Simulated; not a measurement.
# Te: the cost of one run

Computed with an electronic-structure code (DFT PBEsol, scalar-relativistic, plane waves, PAW, unless a step's input says otherwise).

### Step 1. The system as given

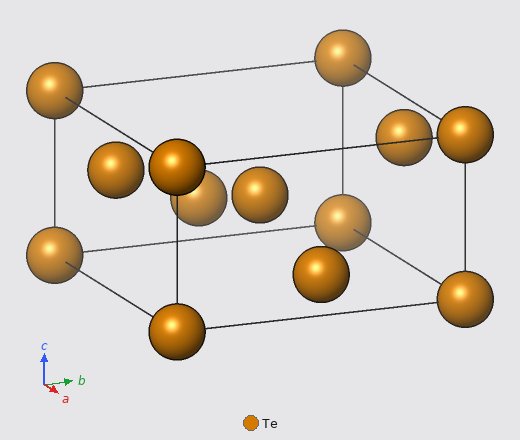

The starting structure, seen slightly off an axis (tellurium orange). Atoms on the faces are drawn again on the opposite ones. The cell drawn here is the conventional one.

As a file:

```cif
data_structure
_symmetry_space_group_name_H-M 'P 1'
_symmetry_Int_Tables_number 1
_cell_length_a 4.7813
_cell_length_b 4.7813
_cell_length_c 4.7813
_cell_angle_alpha 97.442
_cell_angle_beta 97.442
_cell_angle_gamma 137.813
_cell_volume 68.48
loop_
_atom_site_label
_atom_site_type_symbol
_atom_site_fract_x
_atom_site_fract_y
_atom_site_fract_z
_atom_site_occupancy
Te1 Te 0.00000 0.00000 0.00000 1
Te2 Te 0.75000 0.25000 0.50000 1
```

This is candidate A: beta-tin type (I4_1/amd, No. 141).

(A quick probe on a coarse mesh, which set the mesh and smearing, is not shown.)

### Step 3. A loose first relaxation (candidate A)

The input, input.yaml:

```yaml
crystal:
  lattice:
    - [-3.1543178333, 3.1543178333, 1.7207386051]
    - [3.1543178333, -3.1543178333, 1.7207386051]
    - [3.1543178333, 3.1543178333, -1.7207386051]
  atoms:
    - { symbol: Te, position: [0.0, 0.0, 0.0] }
    - { symbol: Te, position: [0.75, 0.25, 0.5] }
basis:
  ecutwfc: 420
kpoints:
  mp_grid: { grid: [6, 6, 6] }
hamiltonian:
  xc: pbesol
scf:
  occupations: { method: gaussian, width: 0.1 }
  lower_state_search: "off"
output:
  forces: true
  stress: true
  eigenvalues: true
relax:
  adjacent_minimum: "off"
  f_tol: 0.04
  max_steps: 70
  cell: { stress_tol: 0.4 }
```

**Question.** How long does this run take on 1 thread of an Arm CPU, shared host, and how much memory does it need?

About 8.8 s, with a peak of 0.34 GiB.
